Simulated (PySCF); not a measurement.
# C5H8O2 (SMILES C=C(C)C(=O)OC) at 6 levels

Wanted: a comparison of 6 runs (B3LYP/6-31G*, M06-2X/6-31G*, M06-L/6-31G*, PBE0/6-31G*, SVWN5/6-31G*, r2SCAN/6-31G*) of C5H8O2. 

Program for the calculation: PySCF 2.14.0.

1 further run of the same task is left out (set aside as unsound or not needed).

## (1) Starting point

C5H8O2: 15 atoms, total charge 0, spin state singlet. As SMILES, `C=C(C)C(=O)OC`. One bond was lengthened or shortened from a relaxed shape.

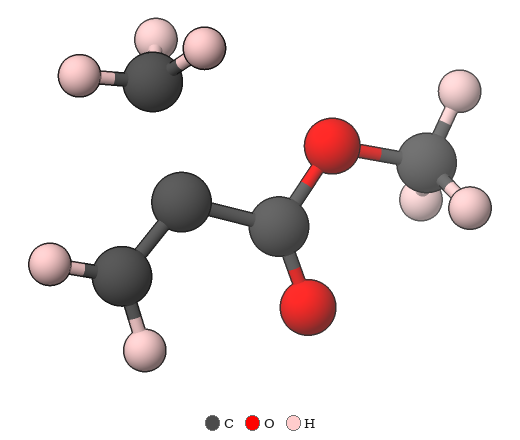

Viewed from a chosen angle; carbon dark grey, oxygen red, hydrogen pink.

## (2) A single-point energy at B3LYP/6-31G(d) (spherical functions) (run 1)

calc.py

```python
from pyscf import gto, dft

mol = gto.Mole()
mol.atom = '''
C   -2.156930   0.942483   0.359404
C   -1.021740   0.250513   0.341174
C   -0.703860  -1.102000   1.351370
C    0.024590   0.695293  -0.623656
O   -0.072850   1.622683  -1.384556
O    1.119900  -0.075047  -0.548116
C    2.170730   0.281323  -1.437546
H   -2.964550   0.680233   1.032934
H   -2.292480   1.786523  -0.305656
H   -0.492270  -1.995320   0.759000
H    0.174660  -0.928530   1.977370
H   -1.558440  -1.305430   1.997330
H    1.835220   0.216383  -2.473606
H    2.973240  -0.428997  -1.251106
H    2.508750   1.300303  -1.243656
'''
mol.basis = '6-31g*'
mol.verbose = 3
mol.charge = 0
mol.spin = 0
mol.max_memory = 1860
mol.build()

myscf = dft.RKS(mol)
myscf.xc = 'b3lyp'
myscf.conv_tol = 1e-10
myscf.grids.level = 5
myscf.kernel()
if not myscf.converged:
    myscf = myscf.newton().run(myscf.mo_coeff, myscf.mo_occ)

e_tot = myscf.e_tot
print('Final energy', e_tot)
```

Started as:

```bash
$ OMP_NUM_THREADS=1 python calc.py
```

What it wrote:

```text
converged SCF energy = -345.762799367796
Final energy -345.7627993677962
```

It took 93 s on 1 thread of Intel Xeon at 2.50GHz (Skylake/Cascade Lake), shared host; peak memory 0.64 GiB.

## (3) The energy at M06-2X/6-31G(d) (spherical functions) (run 2)

calc.py

```python
from pyscf import gto, dft

mol = gto.Mole()
mol.atom = [
    ('C', (-2.156930, 0.942483, 0.359404)),
    ('C', (-1.021740, 0.250513, 0.341174)),
    ('C', (-0.703860, -1.102000, 1.351370)),
    ('C', (0.024590, 0.695293, -0.623656)),
    ('O', (-0.072850, 1.622683, -1.384556)),
    ('O', (1.119900, -0.075047, -0.548116)),
    ('C', (2.170730, 0.281323, -1.437546)),
    ('H', (-2.964550, 0.680233, 1.032934)),
    ('H', (-2.292480, 1.786523, -0.305656)),
    ('H', (-0.492270, -1.995320, 0.759000)),
    ('H', (0.174660, -0.928530, 1.977370)),
    ('H', (-1.558440, -1.305430, 1.997330)),
    ('H', (1.835220, 0.216383, -2.473606)),
    ('H', (2.973240, -0.428997, -1.251106)),
    ('H', (2.508750, 1.300303, -1.243656)),
]
mol.verbose = 3
mol.max_memory = 1860
mol.basis = '6-31g*'
mol.build()

ks = dft.RKS(mol)
ks.xc = 'm06-2x'
ks.grids.level = 5
ks.conv_tol = 1e-10
ks.kernel()
if not ks.converged:
    ks = ks.newton().run(ks.mo_coeff, ks.mo_occ)

e_final = ks.e_tot
print(f'total energy: {e_final:.8f} hartree')
```

Started as:

```bash
$ OMP_NUM_THREADS=1 python calc.py
```

What it wrote:

```text
converged SCF energy = -345.607416160418
total energy: -345.60741616 hartree
```

Wall time 2.7 min (1 thread of Intel Xeon at 2.50GHz (Skylake/Cascade Lake), shared host); peak memory 0.69 GiB.

## (4) The energy at M06-L/6-31G(d) (spherical functions) (run 3)

run.py

```python
from pyscf import gto, dft

molecule = gto.Mole()
molecule.atom = '''
C     -4.076007     1.781035     0.679175
C     -1.930809     0.473401     0.644725
C     -1.330103    -2.082478     2.553719
C      0.046468     1.313913    -1.178539
O     -0.137667     3.066426    -2.616432
O      2.116304    -0.141818    -1.035789
C      4.102085     0.531623    -2.716568
H     -5.602188     1.285454     1.951962
H     -4.332159     3.376039    -0.577606
H     -0.930255    -3.770608     1.434302
H      0.330060    -1.754667     3.736688
H     -2.945025    -2.466905     3.774407
H      3.468063     0.408905    -4.674438
H      5.618609    -0.810687    -2.364248
H      4.740850     2.457217    -2.350169
'''
molecule.verbose = 3
molecule.unit = 'bohr'
molecule.max_memory = 1860
molecule.basis = '6-31g*'
molecule.build()

calc0 = dft.RKS(molecule, xc='m06-l')
calc0.conv_tol = 1e-10
calc0.grids.level = 5
calc0.kernel()
if not calc0.converged:
    calc0 = calc0.newton().run(calc0.mo_coeff, calc0.mo_occ)

energy = calc0.e_tot
print('E = %.10f Eh' % energy)
```

Started as:

```bash
$ OMP_NUM_THREADS=1 python run.py
```

What it wrote:

```text
converged SCF energy = -345.714906176115
E = -345.7149061761 Eh
```

Run time: 2.8 min. Hardware: 1 thread of Intel Xeon at 2.50GHz (Skylake/Cascade Lake), shared host; peak memory 0.69 GiB.

Runs 4 to 5 aren't shown in full; the table further down has their settings and results.

## (5) The energy at r2SCAN/6-31G(d) (spherical functions) (run 6)

run.py

```python
from pyscf import gto, dft

system = gto.M(
    atom='''
C       -2.156930       0.942483       0.359404
C       -1.021740       0.250513       0.341174
C       -0.703860      -1.102000       1.351370
C        0.024590       0.695293      -0.623656
O       -0.072850       1.622683      -1.384556
O        1.119900      -0.075047      -0.548116
C        2.170730       0.281323      -1.437546
H       -2.964550       0.680233       1.032934
H       -2.292480       1.786523      -0.305656
H       -0.492270      -1.995320       0.759000
H        0.174660      -0.928530       1.977370
H       -1.558440      -1.305430       1.997330
H        1.835220       0.216383      -2.473606
H        2.973240      -0.428997      -1.251106
H        2.508750       1.300303      -1.243656
''',
    max_memory=1860,
    basis='6-31g*',
    verbose=3,
    charge=0,
)

myscf = dft.RKS(system)
myscf.xc = 'r2scan'
myscf.grids.level = 5
myscf.conv_tol = 1e-10
myscf.kernel()
if not myscf.converged:
    myscf = myscf.newton().run(myscf.mo_coeff, myscf.mo_occ)

e_tot = myscf.e_tot
print(f'total energy: {e_tot:.8f} hartree')
```

Started as:

```bash
$ OMP_NUM_THREADS=1 python run.py
```

What it wrote:

```text
converged SCF energy = -345.562511851273
total energy: -345.56251185 hartree
```

Wall time 2.8 min (1 thread of Intel Xeon at 2.50GHz (Skylake/Cascade Lake), shared host); peak memory 0.69 GiB.

## (6) The series

| run | level | energy (Eh) | dipole moment (D) | HOMO energy (eV) | LUMO energy (eV) | wall time |
| --- | --- | --- | --- | --- | --- | --- |
| 1 | B3LYP/6-31G* (spherical functions) | -345.762799 | 1.77 | -7.35 | -0.94 | 93 s |
| 2 | M06-2X/6-31G* (spherical functions) | -345.607416 | 1.76 | -8.95 | 0.17 | 2.7 min |
| 3 | M06-L/6-31G* (spherical functions) | -345.714906 | 1.78 | -6.39 | -1.61 | 2.8 min |
| 4 | PBE0/6-31G* (spherical functions) | -345.363608 | 1.78 | -7.69 | -0.78 | 92 s |
| 5 | SVWN5/6-31G* (spherical functions) | -342.858563 | 1.79 | -6.14 | -1.92 | 74 s |
| 6 | r2SCAN/6-31G* (spherical functions) | -345.562512 | 1.80 | -6.37 | -1.65 | 2.8 min |

## (7) Outcome

| quantity | value |
| --- | --- |
| run 6: total energy | -345.56251 Eh |
| run 6: dipole moment | 1.80 D |
| run 6: HOMO energy | -6.37 eV |
| run 6: LUMO energy | -1.65 eV |
| run 6: HOMO–LUMO gap | 4.72 eV |

What this shows: The dipole moment (its size) runs from 1.76 D (M06-2X/6-31G*) to 1.80 D (r2SCAN/6-31G*). The HOMO–LUMO gap runs from 4.22 eV (SVWN5/6-31G*) to 9.13 eV (M06-2X/6-31G*). Totals of different functionals can't be ranked against each other. All runs together took 13 min, the longest 2.8 min.
